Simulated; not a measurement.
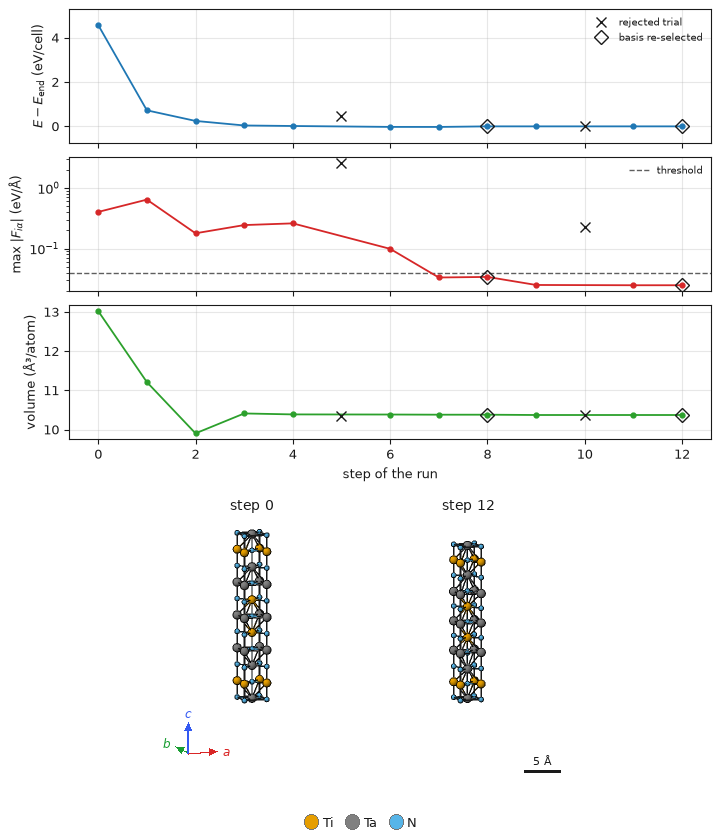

First and last geometry of a relaxation of solid Ta₃Ti₂N₅ (a generated structure, set up in I4/mmm) (coarse preliminary run), with the history of the run. Style: ball-and-stick. Shown: the conventional cell (2 times the calculation's cell), slightly off an axis. Lengths and directions refer to the drawn axes.

Theory: DFT PBE, scalar-relativistic, plane waves, PAW. Settings: plane-wave cutoff 420 eV; k-point mesh 8 × 8 × 8; occupations gaussian; smearing width 0.1 eV; collinear spin; cell and atoms relaxed; force threshold 0.04 eV/Å; at most 70 steps.

Question: What do the curves and the structures tell?

Answer: It converged. After 8 accepted moves (12 points after the start) the energy has fallen by 4.573 eV per cell of the calculation. The largest force component goes from 0.4 to 0.025 eV/Å. The pressure goes from −42.89 to 0.04 GPa. The line search rejected the trial steps at points 5, 10 of the run, counted from 0. The SCF was repeated twice at an unchanged geometry on a basis and grid sized afresh for the cell, which shifted the energy by 26.4 meV per cell of the calculation at most. The largest moves relative to the cell, 0.17 Å, are those of Ta atoms. Largest moves by element: Ta 0.17 Å, N 0.08 Å, Ti 0.03 Å. Cell: a = b 3.327 → 3.077 Å (−7.5 %), c 23.527 → 21.913 Å (−6.9 %). Volume −20.4 %. Near-neighbour distances that change, for instance: Ta–Ti 3.327 → 2.950 Å, N–Ta 2.353 → 2.100 Å, Ta–Ta 3.327 → 3.077 Å, Ti–Ti 3.327 → 3.077 Å. Among the angles between lasting bonds that change: Ta–N–Ta 180.0° → 168.1°, Ti–N–Ta 90.0° → 84.0°, Ta–N–Ta 90.0° → 96.0°. The space group stays I4/mmm (No. 139). The program noted that the starting moments weren't kept.

```tsv
step	E − E(0), meV/atom	largest force component, eV/Å	pressure, GPa	volume, Å³/atom	note
0	0.00	0.4034	-42.89	13.023	
1	-384.94	0.6441	-20.61	11.211	
2	-432.81	0.1791	15.16	9.904	
3	-453.29	0.2448	-1.55	10.412	
4	-455.67	0.2612	-0.68	10.387	
5	-409.62	2.5942	4.22	10.338	rejected
6	-459.77	0.0992	0.12	10.384	
7	-459.95	0.0334	0.16	10.380	
8	-457.30	0.0341	-0.24	10.380	same geometry, new basis
9	-457.35	0.0251	0.04	10.372	
10	-456.90	0.2280	0.07	10.372	rejected
11	-457.35	0.0249	0.04	10.372	
12	-457.33	0.0249	0.04	10.372	same geometry, new basis
```

Time and hardware: the PBE cell relaxation behind this (10 atoms in its input) took 7.1 min on 4 threads of Arm Neoverse V1, with a peak memory of 1.1 GiB. Command: `dft run input.yaml --threads 4 --pin off --max-ram 8192MiB --backend cpu --events-out ev --progress --plain --runs-dir out`. The host was shared with other jobs. The program was a development build.
